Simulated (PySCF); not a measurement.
Excited-state calculation, with input and output: C5H11NO

- system: C5H11NO (isovaleramide), SMILES CC(C)CC(N)=O
- method: TDA PW91/6-31G*, vertical, gas phase, core orbitals frozen in the response (PySCF 2.14.0)

The geometry comes from this level: GFN2-xTB. It belongs to a series of runs on one base structure; here: PW91/6-31G*; 1 states, TDA; aux def2-universal-jkfit; conv 1e-06.

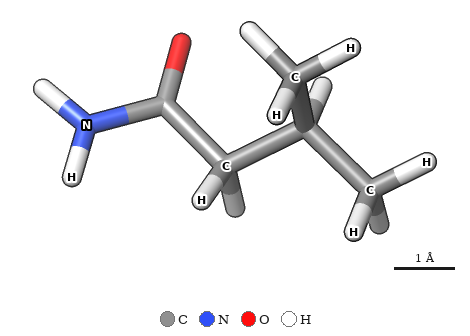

Figure 1. The input geometry (stick view, seen at a tilt). Bond lengths as drawn: C–C 1.52 to 1.53 Å, C–H 1.09 Å, C–N 1.36 Å, C–O 1.21 Å and H–N 1.00 to 1.01 Å.

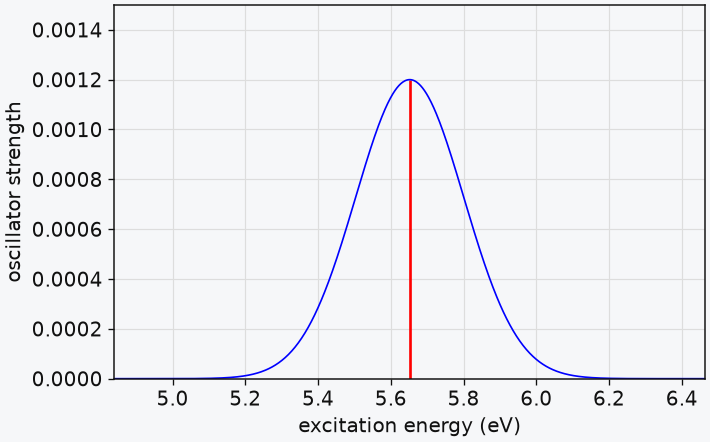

Figure 2. Computed excitations as sticks (degenerate states added up, dark ones marked on the axis), with a Gaussian envelope of 0.35 eV full width at half maximum, scaled to the tallest. Of the 1 states the lowest lies at 5.65 eV (f = 0.001); the strongest line is at 5.65 eV, or 219 nm (f = 0.001).

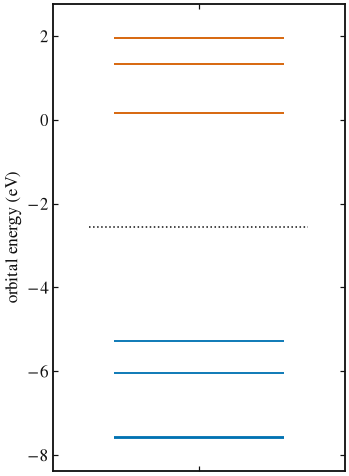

Figure 3. Orbital energies near the frontier; the dotted line parts filled from empty levels, and levels within 0.02 eV of each other stand side by side. Highest filled −5.28 eV, lowest empty 0.15 eV, 5.43 eV apart.

The input that produced these results follows, with the program's output.

## The input
```
{"job": {"kind": "uv", "xc": "PW91", "basis": "6-31G*", "nstates": 1, "ntriplets": 5, "tda": true, "scf": {"aux": "def2-universal-jkfit", "conv": 1e-06}}, "charge": 0, "multiplicity": 1}
C     -0.939396     0.063220     1.407955
C     -0.751346    -0.482274    -0.005087
C     -2.001320    -0.243598    -0.846944
C      0.470995     0.166477    -0.662175
C      1.766188    -0.286860    -0.011616
N      2.760136     0.635327    -0.053569
O      1.929443    -1.374562     0.491101
H     -1.114653     1.137942     1.385250
H     -0.053771    -0.134479     2.006438
H     -1.790877    -0.412624     1.888361
H     -0.559297    -1.557519     0.061462
H     -1.884244    -0.663155    -1.843833
H     -2.865690    -0.708894    -0.379681
H     -2.198727     0.822748    -0.943063
H      0.389576     1.254383    -0.620352
H      0.521879    -0.131972    -1.713196
H      2.650091     1.530833    -0.492919
H      3.662255     0.391325     0.320208
```

The first line tells a small driver script what to run in PySCF; the rest is the geometry in Å.

Command:
```bash
OMP_NUM_THREADS=1 python <driver script> task.json out
```

## The program's output
```
final grid: 137336 points
cycle   1  E = -326.7568959840  dE =  7.441e-01  |g| = 1.045e+00  |ddm| = 3.808e+00
cycle   2  E = -324.8534549459  dE =  1.903e+00  |g| = 2.904e+00  |ddm| = 6.949e+00
cycle   3  E = -326.8992409621  dE = -2.046e+00  |g| = 6.508e-01  |ddm| = 6.621e+00
cycle   4  E = -326.9943860012  dE = -9.515e-02  |g| = 2.205e-01  |ddm| = 8.141e-01
cycle   5  E = -327.0033396934  dE = -8.954e-03  |g| = 7.272e-02  |ddm| = 1.758e-01
cycle   6  E = -327.0043935359  dE = -1.054e-03  |g| = 2.482e-02  |ddm| = 7.893e-02
cycle   7  E = -327.0045566483  dE = -1.631e-04  |g| = 4.847e-03  |ddm| = 3.198e-02
cycle   8  E = -327.0045609643  dE = -4.316e-06  |g| = 1.933e-03  |ddm| = 6.070e-03
cycle   9  E = -327.0045618246  dE = -8.604e-07  |g| = 3.169e-04  |ddm| = 1.897e-03
converged SCF energy = -327.0045618246

Static polarisability (au): isotropic 61.773, principal 51.239 60.651 73.428

Singlet excitations
state   eV       nm        f      main configurations
  1   5.6521    219.4   0.00120   H->L 1.00

Triplet excitations (Tamm-Dancoff, eV): 5.1181 5.5653 6.5336 7.1654 7.1752
```

## Summary

- outcome: converged
- total energy: −327.004562 hartree
- HOMO: −5.28 eV
- LUMO: 0.15 eV
- dipole moment: 3.29 D
- mean polarisability: 61.77 a.u.
- lowest singlet excitation: 5.65 eV
- hardware: 1 CPU thread, shared host
- wall time: 13 s
- peak memory: 0.47 GiB

## Remarks

Settings chosen away from the usual ones: PW91/6-31G*; 1 states, TDA; aux def2-universal-jkfit; conv 1e-06.

Hardware used: one thread of Arm Neoverse V2. The machine was shared with other jobs.
